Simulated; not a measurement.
# Na4Li2Hg: a trial structure relaxed

Where does Na4Li2Hg go from the start given, K2NiF4 type (I4/mmm, No. 139)?

Computed with an electronic-structure code (DFT PBE, scalar-relativistic, plane waves, PAW, unless a step's input says otherwise).

## 1. The system as given

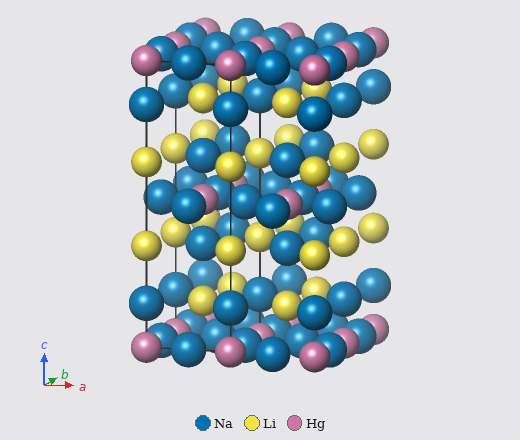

Start, viewed slightly off an axis; sodium blue, lithium yellow, mercury pink. 2×2×1 cells are drawn. Atoms on the faces are drawn again on the opposite ones. The cell drawn here is the conventional one.

Structure file:

```xyz
7
Lattice="-2.1290 2.1290 6.9437 2.1290 -2.1290 6.9437 2.1290 2.1290 -6.9437" Properties=species:S:1:pos:R:3 pbc="T T T"
Na    0.0000    2.1290    0.0000
Na    2.1290    0.0000    0.0000
Na    0.0000    0.0000    2.1291
Na    0.0000    0.0000   11.7583
Li    0.0000    0.0000    4.9129
Li    0.0000    0.0000    8.9744
Hg    0.0000    0.0000    0.0000
```

## 2. Probe: one point at the start

Contents of input.yaml:

```yaml
crystal:
  lattice:
    - [-2.1290425427, 2.1290425427, 6.9436603037]
    - [2.1290425427, -2.1290425427, 6.9436603037]
    - [2.1290425427, 2.1290425427, -6.9436603037]
  atoms:
    - { symbol: Na, position: [0.5, 0.0, 0.5] }
    - { symbol: Na, position: [0.0, 0.5, 0.5] }
    - { symbol: Na, position: [0.15331, 0.15331, 0.0] }
    - { symbol: Na, position: [0.84669, 0.84669, 0.0] }
    - { symbol: Li, position: [0.35377, 0.35377, 0.0] }
    - { symbol: Li, position: [0.64623, 0.64623, 0.0] }
    - { symbol: Hg, position: [0.0, 0.0, 0.0] }
basis:
  ecutwfc: 420
kpoints:
  mp_grid: { grid: [6, 6, 6] }
hamiltonian:
  xc: pbe
scf:
  occupations: { method: gaussian, width: 0.1 }
  lower_state_search: "off"
output:
  forces: true
  stress: true
  eigenvalues: true
```

Launch:

```bash
$ dft run input.yaml --threads 1 --pin off --max-ram 2560MiB --backend cpu --events-out ev --progress --plain --runs-dir out
```

Standard output, cut to the lines that bear on the results:

```text
[...]
SCF converged after 9 iterations
Free energy (F): -20156.864726 eV
[...]
E sigma→0 (E₀):  -20156.858673 eV
Entropy (-TS):   -0.012106 eV (-1.729 meV/atom)
Fermi energy:    7.253937 eV
[...]
--- Forces (eV/Å), atoms counted from 1 ---
  atom   1  Na     0.00000000     0.00000000    -0.00000000
  atom   2  Na     0.00000000    -0.00000000    -0.00000000
  atom   3  Na    -0.00000000     0.00000000     6.80219633
  atom   4  Na     0.00000000     0.00000000    -6.80219633
  atom   5  Li    -0.00000000     0.00000000    -0.25630457
  atom   6  Li     0.00000000    -0.00000000     0.25630457
  atom   7  Hg     0.00000000     0.00000000    -0.00000000
[...]
--- Stress (GPa, compression-positive) ---
       41.580061      -0.000000       0.000000
       -0.000000      41.580061       0.000000
        0.000000       0.000000      42.377679
  P = ⅓ Tr σ = 41.8459 GPa (418.459 kbar)
--- Band table (eV; the first three rows and the last of 30) ---
[...]
```

It took 9.4 s on 1 thread of Arm Neoverse V1, shared host; peak memory 0.41 GiB.

The probe gives pressure 41.8 GPa, largest force 6.80 eV/Å, gap on this mesh none (metal). Stress or forces are large, so a loose relaxation on a coarse mesh comes first.

(Part 1 of 3 ends here.)
